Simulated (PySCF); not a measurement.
## Run report: C$_{2}$H$_{7}$AlFOS (charge −1), excited-state calculation

The run: excited-state calculation of C$_{2}$H$_{7}$AlFOS, charge −1, SMILES FCOC[S][AlH3-]. Method and program: TDA PBE0/def2-SVPD, vertical, IEF-PCM cyclohexane (non-equilibrium linear response), core orbitals frozen in the response (PySCF 2.14.0).

The geometry comes from this level: GFN2-xTB. It belongs to a series of runs on one base structure; here: solvent cyclohexane; PBE0/def2-SVPD; 1 states, TDA.

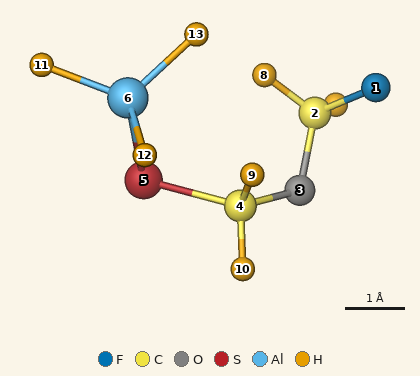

*The structure (ball-and-stick view, seen at a tilt; atoms are numbered from 1 in the order of the input). Sticks mark near contacts.*

Bond lengths as drawn: Al–H 1.58 to 1.60 Å, Al–S 2.29 Å, C–F 1.39 Å, C–H 1.09 to 1.10 Å, C–O 1.36 to 1.42 Å and C–S 1.81 Å.

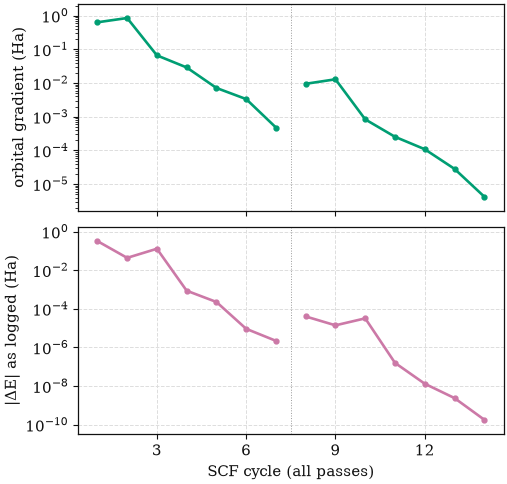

*Convergence of the self-consistent field: orbital gradient and size of the energy change against the SCF cycle. The dotted line marks the change from a coarse to the final integration grid.*

The first 7 cycles use a coarse grid, the final grid takes over at cycle 8, and the field converges after 14 cycles in all.

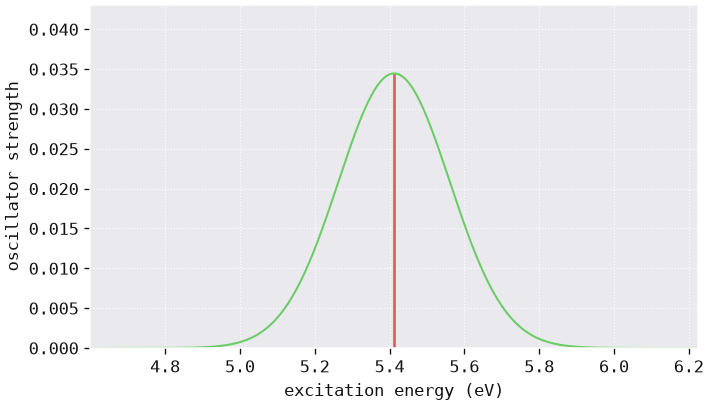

*Computed excitations as sticks (degenerate states added up, dark ones marked on the axis), with a Gaussian envelope of 0.35 eV full width at half maximum, scaled to the tallest.*

Of the 1 states the lowest lies at 5.41 eV (f = 0.034); the strongest line is at 5.41 eV, or 229 nm (f = 0.034).

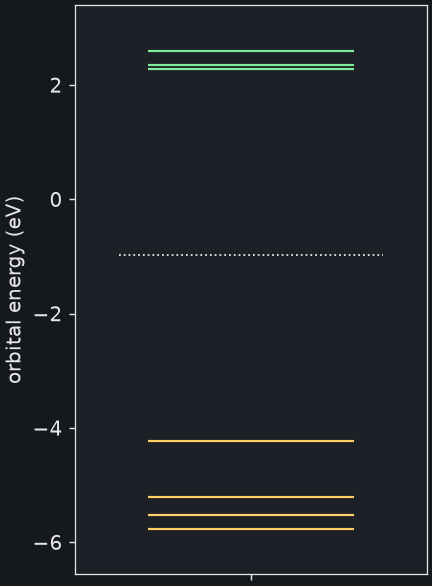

*Orbital energies near the frontier; the dotted line parts filled from empty levels, and levels within 0.02 eV of each other stand side by side.*

Highest filled −4.23 eV, lowest empty 2.28 eV, 6.51 eV apart.

The input that produced these results follows, with the program's output.

### Input
```
{"job": {"kind": "uv", "xc": "PBE0", "basis": "def2-SVPD", "solvent": "cyclohexane", "nstates": 1, "ntriplets": 2, "tda": true}, "charge": -1, "multiplicity": 1}
F      2.124286     1.537444     0.434134
C      1.521623     0.982369    -0.689761
O      1.658859    -0.370704    -0.691986
C      0.576233    -1.078680    -0.110895
S     -0.921290    -1.023582    -1.118339
Al    -2.074485    -0.102335     0.639017
H      2.062857     1.402471    -1.547002
H      0.471124     1.309332    -0.670283
H      0.350854    -0.691324     0.895436
H      0.918389    -2.111937    -0.043523
H     -3.566465     0.034429     0.141300
H     -1.812877    -1.164520     1.812680
H     -1.313496     1.277525     0.931494
```

The first line tells a small driver script what to run in PySCF; the rest is the geometry in Å.

Launched with:
```bash
OMP_NUM_THREADS=1 python <driver script> task.json out
```

### The program's output
```
coarse grid: 11936 points
cycle   1  E = -895.1256086769  dE =  3.228e-01  |g| = 6.354e-01  |ddm| = 4.195e+00
cycle   2  E = -895.0819321413  dE =  4.368e-02  |g| = 8.511e-01  |ddm| = 1.557e+00
cycle   3  E = -895.2112556053  dE = -1.293e-01  |g| = 6.632e-02  |ddm| = 7.969e-01
cycle   4  E = -895.2121253753  dE = -8.698e-04  |g| = 2.907e-02  |ddm| = 1.420e-01
cycle   5  E = -895.2123520621  dE = -2.267e-04  |g| = 7.159e-03  |ddm| = 5.490e-02
cycle   6  E = -895.2123613054  dE = -9.243e-06  |g| = 3.348e-03  |ddm| = 1.035e-02
cycle   7  E = -895.2123635087  dE = -2.203e-06  |g| = 4.804e-04  |ddm| = 3.932e-03
final grid: 106472 points
cycle   8  E = -895.3229243295  dE = -4.039e-05  |g| = 9.518e-03  |ddm| = 9.611e-02
cycle   9  E = -895.3229103115  dE =  1.402e-05  |g| = 1.295e-02  |ddm| = 2.347e-02
cycle  10  E = -895.3229424910  dE = -3.218e-05  |g| = 8.380e-04  |ddm| = 1.241e-02
cycle  11  E = -895.3229426505  dE = -1.595e-07  |g| = 2.548e-04  |ddm| = 1.530e-03
cycle  12  E = -895.3229426638  dE = -1.326e-08  |g| = 1.090e-04  |ddm| = 4.644e-04
cycle  13  E = -895.3229426662  dE = -2.398e-09  |g| = 2.851e-05  |ddm| = 1.561e-04
cycle  14  E = -895.3229426663  dE = -1.817e-10  |g| = 4.272e-06  |ddm| = 4.461e-05
converged SCF energy = -895.3229426663

Static polarisability (au): isotropic 108.015, principal 97.989 106.907 119.148

Singlet excitations
state   eV       nm        f      main configurations
  1   5.4123    229.1   0.03446   H->L 0.52, H->L+1 0.43

Triplet excitations (Tamm-Dancoff, eV): 5.2231 5.2736
```

### Summary

| quantity | value |
| --- | --- |
| outcome | converged |
| total energy | −895.322943 hartree |
| HOMO | −4.23 eV |
| LUMO | 2.28 eV |
| mean polarisability | 108.01 a.u. |
| lowest singlet excitation | 5.41 eV |
| hardware | 1 CPU thread, shared host |
| wall time | 45 s |
| peak memory | 0.81 GiB |

Settings chosen away from the usual ones: solvent cyclohexane; PBE0/def2-SVPD; 1 states, TDA.
